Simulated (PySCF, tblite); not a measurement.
# C3H8BrN2Si radical: geometry, infrared bands and EPR parameters

Wanted: the infrared bands and EPR parameters of C3H8BrN2Si radical (`C/C(=[C]/Br)[SiH](N)N`), by calculation.

Programs: tblite 0.8.0 and PySCF 2.14.0, with density-fitted response routines of our own. Each step states its level of theory. These are calculated values for one molecule in the gas phase, unless marked as measured. Atoms count from 0, in the outputs and in this text.

### 1 Starting geometry

15 atoms, charge 0, multiplicity 2; geometry from: force field or distance geometry start.

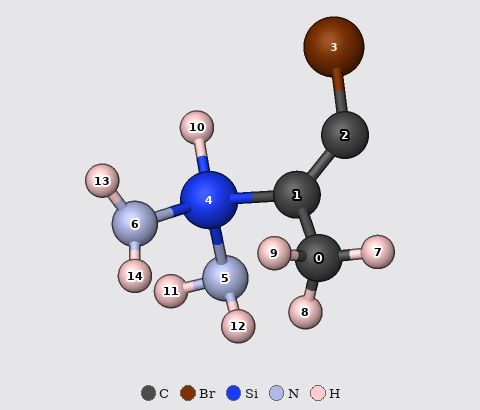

The starting geometry (carbon dark grey, bromine brown, silicon blue, nitrogen light blue, hydrogen pink), atoms numbered; sticks join atoms by distance.

### 2 Relaxing the molecule with GFN2-xTB

The job: settings as JSON, then the geometry in Å.

```
{"job": {"kind": "relax", "xc": "GFN2-xTB", "basis": "xTB"}, "charge": 0, "multiplicity": 2}
C      1.065800    -1.600400    -0.046400
C      1.063000    -0.096000    -0.235900
C      2.256500     0.424600    -0.531000
Br     2.584300     2.270800    -0.831800
Si    -0.466400     0.910900    -0.020600
N     -1.563700     0.417700    -1.370800
N     -1.167800     0.437500     1.481500
H      1.979200    -2.055400    -0.431400
H      0.125900    -1.953500    -0.509200
H      0.927700    -1.738900     1.070100
H     -0.167900     2.361300    -0.117100
H     -2.516600     0.785600    -1.109000
H     -1.658500    -0.632800    -1.278400
H     -0.945300     0.981600     2.317900
H     -1.520600    -0.505000     1.590000
```

On the command line:

```sh
$ OMP_NUM_THREADS=1 python probes_run.py task.json out
```

One launch serves the whole session: the jobs run in the order shown.

What it wrote:

```text
step      E/eV     max force
  0    -600.16062    3.846
  1    -600.48558    2.428
  2    -600.60139    1.022
  3    -600.64747    0.647
  4    -600.69357    0.490
  5    -600.71913    0.463
  6    -600.73553    0.332
  7    -600.75190    0.444
  8    -600.76910    0.408
  9    -600.78116    0.360
 10    -600.78974    0.296
 11    -600.79655    0.232
 12    -600.80304    0.264
 13    -600.80919    0.219
 14    -600.81406    0.173
 15    -600.81794    0.176
 16    -600.82237    0.205
 17    -600.82654    0.181
 18    -600.82915    0.118
 19    -600.83063    0.114
 20    -600.83178    0.103
 21    -600.83297    0.114
 22    -600.83400    0.098
 23    -600.83461    0.055
 24    -600.83500    0.057
 25    -600.83550    0.076
 26    -600.83627    0.112
 27    -600.83723    0.122
 28    -600.83807    0.093
 29    -600.83867    0.072
 30    -600.83917    0.073
 31    -600.83969    0.064
 32    -600.84016    0.056
 33    -600.84052    0.046
 34    -600.84085    0.056
 35    -600.84122    0.063
 36    -600.84158    0.056
 37    -600.84183    0.034
 38    -600.84198    0.032
 39    -600.84212    0.035
 40    -600.84229    0.042
 41    -600.84247    0.033
 42    -600.84264    0.035
 43    -600.84278    0.033
 44    -600.84292    0.034
 45    -600.84312    0.039
 46    -600.84340    0.046
 47    -600.84375    0.046
 48    -600.84406    0.041
 49    -600.84429    0.038
 50    -600.84446    0.035
 51    -600.84468    0.037
 52    -600.84506    0.051
 53    -600.84564    0.064
 54    -600.84629    0.077
 55    -600.84699    0.074
 56    -600.84769    0.085
 57    -600.84839    0.109
 58    -600.84866    0.187
 59    -600.84964    0.048
 60    -600.85008    0.032
 61    -600.85061    0.101
 62    -600.85089    0.071
 63    -600.85173    0.098
 64    -600.85252    0.063
 65    -600.85063    0.411
 66    -600.85310    0.068
 67    -600.85343    0.079
 68    -600.85445    0.205
 69    -600.85526    0.182
 70    -600.85725    0.102
 71    -600.85713    0.503
 72    -600.86128    0.156
 73    -600.86594    0.202
 74    -600.82578    0.916
 75    -600.86427    0.203
 76    -600.86280    0.203
 77    -600.83529    0.881
 78    -600.86977    0.215
 79    -600.87608    1.043
 80    -600.90053    0.516
 81    -600.89985    1.045
 82    -600.90539    1.081
 83    -600.91768    0.299
 84    -600.92198    0.278
 85    -600.92390    0.135
 86    -600.92546    0.075
 87    -600.92650    0.074
 88    -600.92734    0.079
 89    -600.92868    0.093
 90    -600.92952    0.075
 91    -600.93011    0.074
 92    -600.93064    0.072
 93    -600.93126    0.075
 94    -600.93185    0.090
 95    -600.93227    0.087
 96    -600.93257    0.087
 97    -600.93301    0.076
 98    -600.93378    0.061
 99    -600.93475    0.061
100    -600.93551    0.062
101    -600.93585    0.108
102    -600.93597    0.049
103    -600.93607    0.021
104    -600.93616    0.030
105    -600.93627    0.041
106    -600.93637    0.034
107    -600.93646    0.040
108    -600.93656    0.034
109    -600.93671    0.025
110    -600.93683    0.029
111    -600.93694    0.032
112    -600.93710    0.037
113    -600.93731    0.037
114    -600.93751    0.042
115    -600.93773    0.037
116    -600.93792    0.034
117    -600.93811    0.042
118    -600.93835    0.050
119    -600.93859    0.048
120    -600.93877    0.035
121    -600.93890    0.034
122    -600.93906    0.032
123    -600.93925    0.025
124    -600.93943    0.027
125    -600.93955    0.032
126    -600.93961    0.029
127    -600.93965    0.025
128    -600.93969    0.020
129    -600.93973    0.014
130    -600.93976    0.011
131    -600.93979    0.012
132    -600.93982    0.012
133    -600.93985    0.012
134    -600.93988    0.010
```

Step by step: (not every step is listed)

```tsv
step	energy from step 0 (eV)	largest force (eV/Å)
0	0.0000	3.8463
1	-0.3250	2.4279
2	-0.4408	1.0222
3	-0.4869	0.6466
4	-0.5330	0.4901
5	-0.5585	0.4630
6	-0.5749	0.3322
7	-0.5913	0.4438
8	-0.6085	0.4076
20	-0.6712	0.1027
32	-0.6795	0.0565
44	-0.6823	0.0341
56	-0.6871	0.0848
68	-0.6938	0.2049
80	-0.7399	0.5164
92	-0.7700	0.0724
104	-0.7755	0.0305
116	-0.7773	0.0344
128	-0.7791	0.0196
129	-0.7791	0.0144
130	-0.7791	0.0108
131	-0.7792	0.0116
132	-0.7792	0.0118
133	-0.7792	0.0116
134	-0.7793	0.0101
```

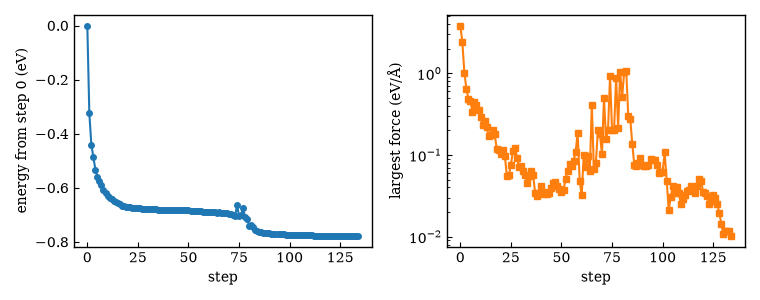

Energy and largest force along the relaxation.

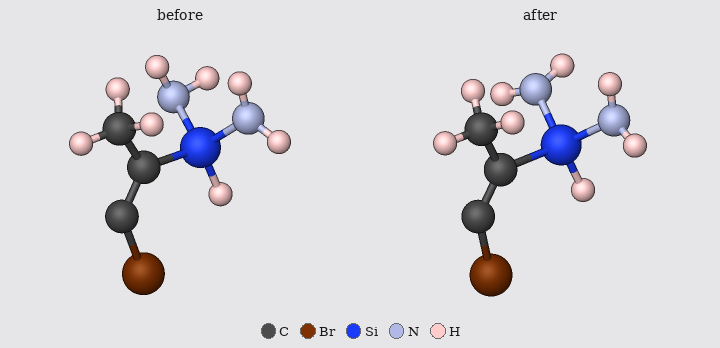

The geometry before (left) and after (right).

Close pairs (by a distance rule), those that changed most:

```tsv
bond	before (Å)	after (Å)	change (Å)
C1–Si4	1.844	1.936	+0.093
Si4–N5	1.808	1.723	-0.085
N5–H12	1.059	1.007	-0.051
C2–Br3	1.899	1.848	-0.051
N5–H11	1.054	1.007	-0.047
C0–H9	1.134	1.089	-0.044
C1–C2	1.335	1.296	-0.039
Si4–H10	1.484	1.461	-0.023
```

The next job starts from the end point, and lists it.

### 3 Infrared spectrum with GFN2-xTB

The job: settings as JSON, then the geometry in Å.

```
{"job": {"kind": "ir", "xc": "GFN2-xTB", "basis": "xTB"}, "charge": 0, "multiplicity": 2}
C      1.030182    -1.574807     0.023748
C      1.123489    -0.100752    -0.258393
C      2.226750     0.452813    -0.654663
Br     2.703972     2.187813    -1.074929
Si    -0.532589     0.856344     0.043384
N     -1.615077     0.127336    -1.081844
N     -1.247021     0.563247     1.580991
H      1.952205    -2.084735    -0.245286
H      0.204644    -2.006806    -0.537911
H      0.838307    -1.736460     1.083706
H     -0.280608     2.294312    -0.015173
H     -2.593065     0.350750    -0.989501
H     -1.355340     0.120158    -2.055141
H     -0.774875     0.885350     2.408443
H     -1.685389    -0.326573     1.750657
```

What it wrote:

```text
mode    cm-1     km/mol
  1       7.4      0.12
  2      91.2      0.22
  3     120.3      0.55
  4     126.9      1.13
  5     166.9      2.29
  6     201.7     12.37
  7     204.3      0.51
  8     221.2      4.59
  9     246.6      6.36
 10     286.1      9.25
 11     375.3      3.84
 12     393.0     10.24
 13     483.6      9.54
 14     502.7    317.40
 15     571.9    203.71
 16     629.9    117.72
 17     682.5     90.06
 18     713.6     10.78
 19     795.4     32.87
 20     809.6     54.45
 21     886.5    275.13
 22     936.3    194.48
 23    1017.7     11.42
 24    1023.0      4.34
 25    1098.4     11.77
 26    1389.6      0.99
 27    1474.8      6.71
 28    1480.0      2.13
 29    1508.9     83.55
 30    1514.3     28.37
 31    1718.0    103.40
 32    2266.0    234.55
 33    3001.1     25.95
 34    3023.3     14.31
 35    3031.5     19.07
 36    3470.6      3.18
 37    3488.0      7.84
 38    3507.5      3.04
 39    3527.6      0.38
```

The strongest bands and the atoms that carry them (share of the mass-weighted mode):

```tsv
cm⁻¹	km/mol	atoms
503	317.4	H13 34 %, H14 33 %, N6 16 %
572	203.7	H12 39 %, H11 35 %, N5 18 %
630	117.7	H10 84 %
682	90.1	H10 84 %
886	275.1	Si4 32 %, N5 25 %, N6 16 %, H11 14 %
936	194.5	Si4 43 %, N6 24 %, N5 18 %
1718	103.4	C1 52 %, C2 46 %
2266	234.6	H10 97 %
```

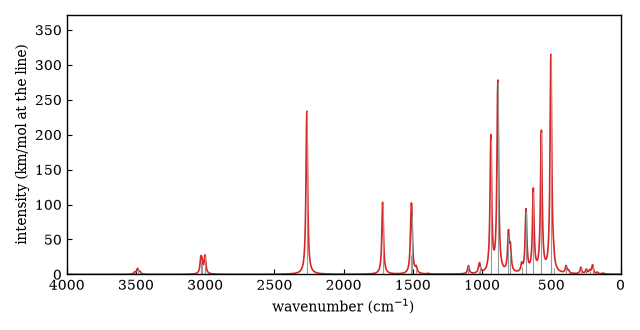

The infrared spectrum from these modes, unscaled. Lines are broadened to a width of 14 cm⁻¹ (Lorentzian).

### 4 g tensor and hyperfine couplings: B3LYP/def2-TZVP-core+pcH-1

Same as in step 3 but for these lines:

```diff
@@ -1,2 +1,2 @@
-{"job": {"kind": "ir", "xc": "GFN2-xTB", "basis": "xTB"}, "charge": 0, "multiplicity": 2}
+{"job": {"kind": "epr", "basis": "pcH-1"}, "charge": 0, "multiplicity": 2}
 C      1.030182    -1.574807     0.023748
```

With the program's defaults for keys left out, this is: UKS B3LYP, def2-TZVP-core on Br, pcH-1 on C H N Si, non-relativistic, mean-field spin-orbit, GIAO.

What it wrote:

```text
UKS, coarse grid
  cycle   1  E = -3092.19537063  |g| = 1.65e+00
  cycle   2  E = -3092.03668814  |g| = 9.66e-01
  cycle   3  E = -3092.16179619  |g| = 6.46e-01
  cycle   4  E = -3092.33165242  |g| = 1.49e-01
  cycle   5  E = -3092.34039120  |g| = 6.18e-02
  cycle   6  E = -3092.34222334  |g| = 1.21e-02
  cycle   7  E = -3092.34230523  |g| = 5.95e-03
  cycle   8  E = -3092.34232894  |g| = 2.25e-03
  cycle   9  E = -3092.34233695  |g| = 1.16e-03
  cycle  10  E = -3092.34233703  |g| = 5.37e-04
UKS, final grid
  cycle   1  E = -3092.34236111  |g| = 5.37e-04
  cycle   2  E = -3092.34236113  |g| = 7.32e-04
  cycle   3  E = -3092.34236141  |g| = 1.42e-04
  cycle   4  E = -3092.34236145  |g| = 1.18e-04
  cycle   5  E = -3092.34236148  |g| = 4.02e-05
  cycle   6  E = -3092.34236148  |g| = 3.34e-05
  cycle   7  E = -3092.34236148  |g| = 7.18e-06
E = -3092.34236148 Eh   <S^2> = 0.7582 (exact 0.7500)
g shifts (ppm)      1          2          3
  rmc          -207       -207       -207
  gc              6         30        -67
  oz_so       -2567       8319      24860
  total       -2764       8146      24587
hyperfine (MHz)  atom isotope    a_iso     a_fc   dipolar eigenvalues
    0   13C      45.32      45.41     -3.67     -3.40      7.07
    1   13C      -0.63      -0.44    -21.55     -2.99     24.54
    2   13C     440.17     438.22    -67.63    -47.43    115.07
    3  79Br     156.94     155.19   -174.12   -128.28    302.40
    4  29Si     -72.29     -72.42    -18.97      9.38      9.59
    5   14N       4.99       5.00     -0.35     -0.31      0.66
    6   14N       0.33       0.34     -1.14     -1.09      2.23
    7    1H      -1.34      -1.33     -5.33     -2.52      7.86
    8    1H      -8.25      -8.22     -2.45     -2.17      4.61
    9    1H      -9.54      -9.52     -2.46     -2.29      4.75
   10    1H      12.21      12.19     -2.37     -0.55      2.92
   11    1H       5.54       5.54     -0.94     -0.62      1.56
   12    1H      -0.63      -0.64     -1.38     -0.53      1.91
   13    1H      -1.34      -1.34     -1.81      0.04      1.77
   14    1H      -1.39      -1.38     -1.83     -0.43      2.26
```

Wall time 5 min (1 thread of Arm Neoverse V1, shared host); peak memory 1.4 GiB.

Principal g values 1.99956, 2.01046, 2.02691; g(iso) = 2.01231, against 2.00232 for a free electron.

Hyperfine couplings; where a row names several nuclei, a(iso) is their mean (it holds for fast rotation or exchange) and the dipolar term the largest among them:

```tsv
nuclei	isotope	a(iso) (MHz)	a(iso) (G, at g = 2.0023)	largest dipolar term (MHz)
C2	13C	440.2	157.1	115.1
Br3	79Br	156.9	56.0	302.4
Si4	29Si	-72.3	-25.8	-19.0
C0	13C	45.3	16.2	7.1
H10	1H	12.2	4.4	2.9
H7, H8, H9	1H	-6.4	-2.3	7.9
N5, N6	14N	2.7	0.9	2.2
C1	13C	-0.6	-0.2	24.5
H11, H12, H13, H14	1H	0.5	0.2	2.3
```

Mulliken spin populations:

C0 0.03; C1 -0.10; C2 0.83; Br3 0.14; Si4 0.06; N5 0.00; N6 0.02; H7 0.01; H8 0.00; H9 0.00; H10 0.00; H11 0.00; H12 0.00; H13 0.00; H14 0.00

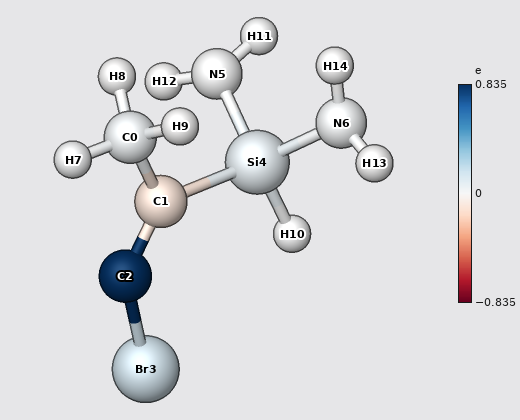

Mulliken spin populations, as colours on the atoms.

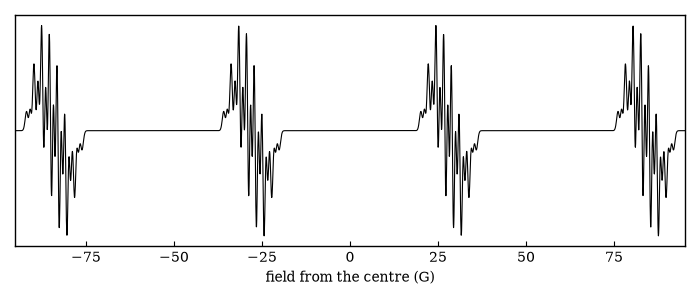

First-order isotropic spectrum (first derivative, main isotopes with spin only, couplings over 0.8 MHz, Gaussian width 0.5 G; couplings of the frozen geometry, rotation of groups not averaged beyond the rows shown).

The fields below are evaluated on a grid from the run's orbitals.

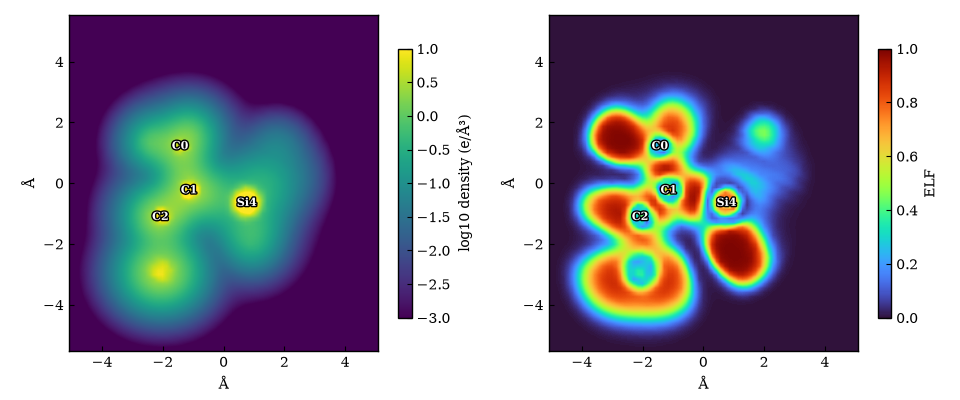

Density (left) and ELF (right) in a plane through or near 4 of the atoms.

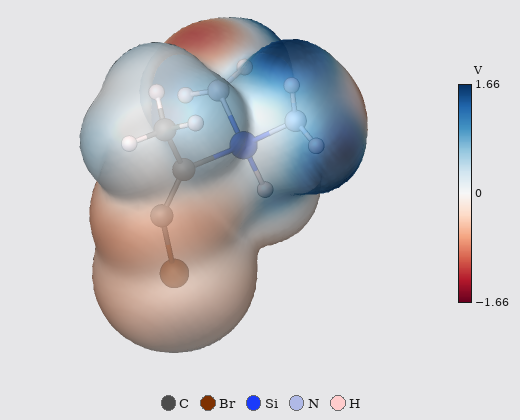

Electrostatic potential on the surface of density 0.002 e/bohr³; red is low, blue high. It runs from -1.03 V near N6 to 1.66 V near H13.

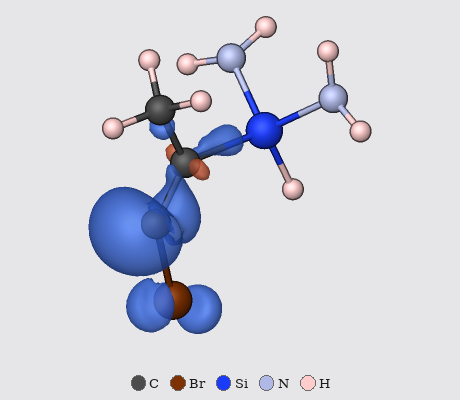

Spin density at ±0.05 e/Å³ (alpha excess blue, beta excess red).

### 5 What came out

| quantity | value |
| --- | --- |
| strongest single infrared mode (GFN2-xTB) | 503 cm⁻¹, 317 km/mol |
| zero-point energy (GFN2-xTB) | 67.2 kcal/mol |
| g(iso) (B3LYP) | 2.01231 |
| ⟨S²⟩ | 0.758 (exact 0.75) |
| largest a(iso) (averaged by class) | 13C on C2, 440.2 MHz |
| potential on the surface of density 0.002 e/bohr³, 1st and 99th percentile | -1.03 V and 1.66 V |

What this shows: Relaxing lowered the energy by 0.779 eV in 134 steps; the close pair that moved most is C1–Si4, from 1.844 to 1.936 Å. No mode is imaginary among the 39: a minimum at this level. The strongest single mode, at 503 cm⁻¹, is carried by H13, H14, N6. Unscaled tight-binding wavenumbers are off by several per cent, some by more. Its intensities can rank the bands wrongly. C2 carries the largest spin population, 0.83 e. The isotropic g lies 10.0 ppt above the free-electron value. The hyperfine terms hold no scalar relativity, which the heavier nuclei need. These values are for one conformer; the search (at its own cheap level) found 2 more, at 0.16, 3.53 kcal/mol, and measured spectra average over such forms.
